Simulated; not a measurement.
**Cl$_{2}$FH$_{3}$OSi$_{2}$: density, localisation and related maps**

Input

```
crystal:
  periodic: [false, false, false]
  atoms:
    - {symbol: O, position_ang: [1.313197, -0.918391, 1.193055]}
    - {symbol: Si, position_ang: [0.208358, -0.954534, -0.024744]}
    - {symbol: Si, position_ang: [-0.481128, 1.252807, -0.355867]}
    - {symbol: F, position_ang: [0.706763, 2.189786, -0.838661]}
    - {symbol: Cl, position_ang: [-1.900727, 1.278890, -1.822797]}
    - {symbol: Cl, position_ang: [-1.255216, 2.085740, 1.333006]}
    - {symbol: H, position_ang: [1.711810, -1.740602, 1.481401]}
    - {symbol: H, position_ang: [0.778629, -1.475474, -1.297540]}
    - {symbol: H, position_ang: [-0.993087, -1.764422, 0.315149]}
basis:
  gaussian: {orbitals: def2-TZVPP}
hamiltonian: {xc: pbe0, dispersion: d4}
output: {orbitals: {seedname: orbitals}}
```

Launched as:

```sh
dft run in.yaml --threads 4 --pin off --events-out ev --progress --plain --max-ram 10444MiB
```

Geometry: PBE0-D4/def2-TZVP.

Method: RKS PBE0-D4/def2-TZVPP.

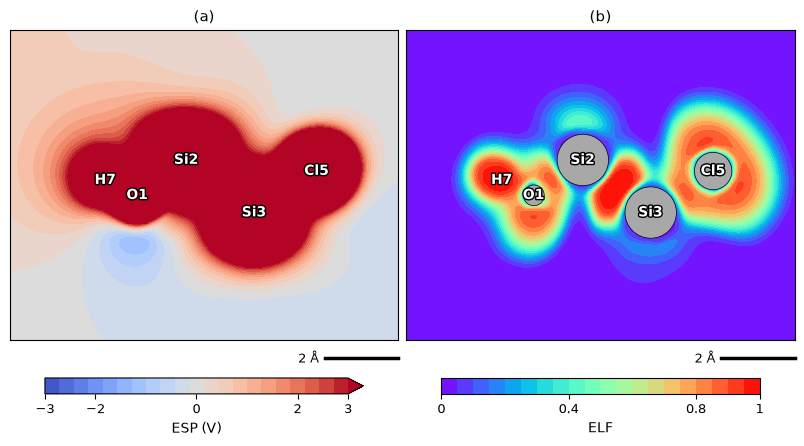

Figure 1. (a) molecular electrostatic potential; (b) electron localisation function on the plane of atoms Si2, O1 and H7. Grey discs cover the atomic cores in the ELF map.

**What does the map show?**

Atoms in the plane: O, Si, Cl and H.
Si–O (1.64 Å): the ELF peaks at about 0.85 between the atoms (a shared but strongly polarised pair).
Si–Cl (2.04 Å): the ELF peaks at about 0.85 between the atoms, as expected for a shared but strongly polarised pair.
Si–Si (2.34 Å): the ELF peaks at about 1 between the atoms: a shared electron pair.
O–H (0.96 Å): the ELF climbs to about 1 towards the hydrogen, as it does in any bond to H; a covalent bond by its length.
The ELF also peaks beside O1 and Cl5, away from the bonds: lone-pair regions.
In this plane, outside the dense part of the molecule, the potential is most negative (−1.2 V) near O1.

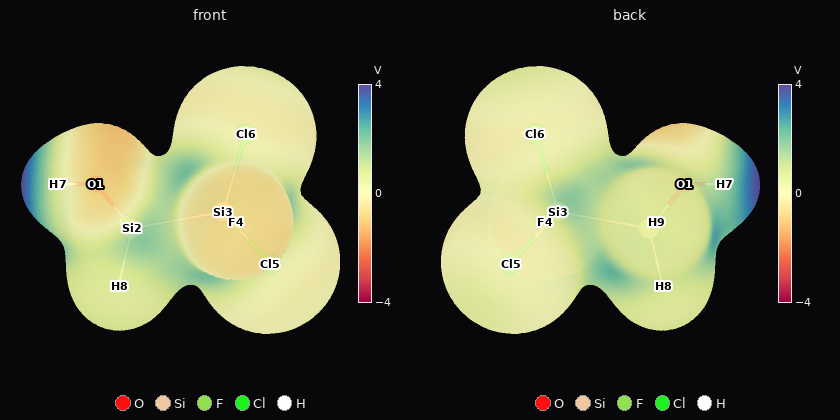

Figure 2. The electrostatic potential painted on the density surface at 0.004 e/bohr³, seen from the front and from behind; the colour scale runs from red (negative) to blue (positive).

**Which sites attract a positive test charge, and which a negative one?**

A positive charge is drawn to the negative regions and a negative charge to the positive ones. The most negative region (about −1.1 V, or −25 kcal/mol for a unit charge) lies over O1, the most positive (about +3.9 V, or +90 kcal/mol for a unit charge) over H7. Cl5 shows a σ-hole: about +0.6 V, or +14 kcal/mol for a unit charge at the tip opposite its bond, against about 0.0 V on its flanks. Cl6 shows a σ-hole: about +0.6 V, or +14 kcal/mol for a unit charge at the tip opposite its bond, against about −0.1 V on its flanks. O1 is a likely acceptor of a hydrogen bond.

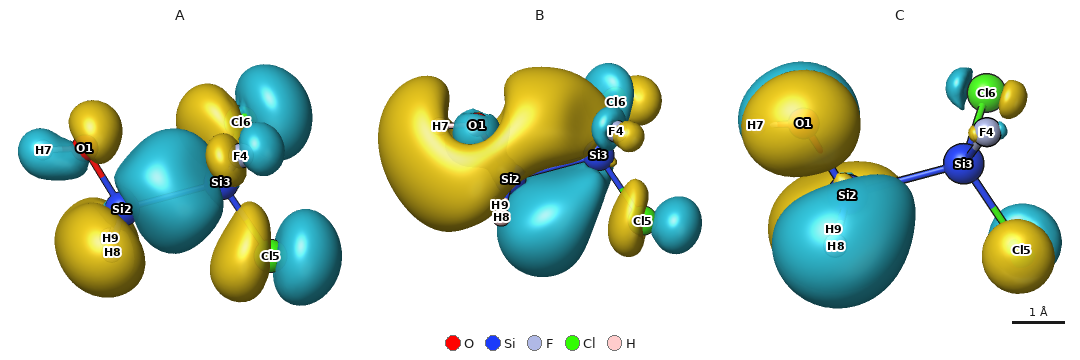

Figure 3. Three frontier orbitals at ±0.06 Å⁻³ᐟ² (yellow and cyan are the two phases), in no order.

**Which picture is the HOMO−1, the HOMO and the LUMO?**

C is the HOMO−1 (−9.24 eV). By Hirshfeld shares it lies mainly on O1 (about 40 %), Si2 (about 20 %), H9 (about 15 %) and H8 (about 15 %). A is the HOMO (−8.56 eV). By Hirshfeld shares it lies mainly on Si2 (about 25 %), Si3 (about 25 %), Cl6 (about 15 %) and Cl5 (about 15 %). B is the LUMO (−0.95 eV). Its weight (Hirshfeld) is mainly on Si2 (about 40 %), Si3 (about 20 %), H7 (about 10 %), O1 (about 10 %) and Cl5 (about 5 %).

**What is the HOMO–LUMO gap?**

7.61 eV between the orbital energies.

A run of the PBE0-D4/def2-TZVPP single point behind this (9 atoms in its input) took 5.5 s (wall time) on 4 threads of AMD EPYC 7R13. The host was shared, and the program was a development build.
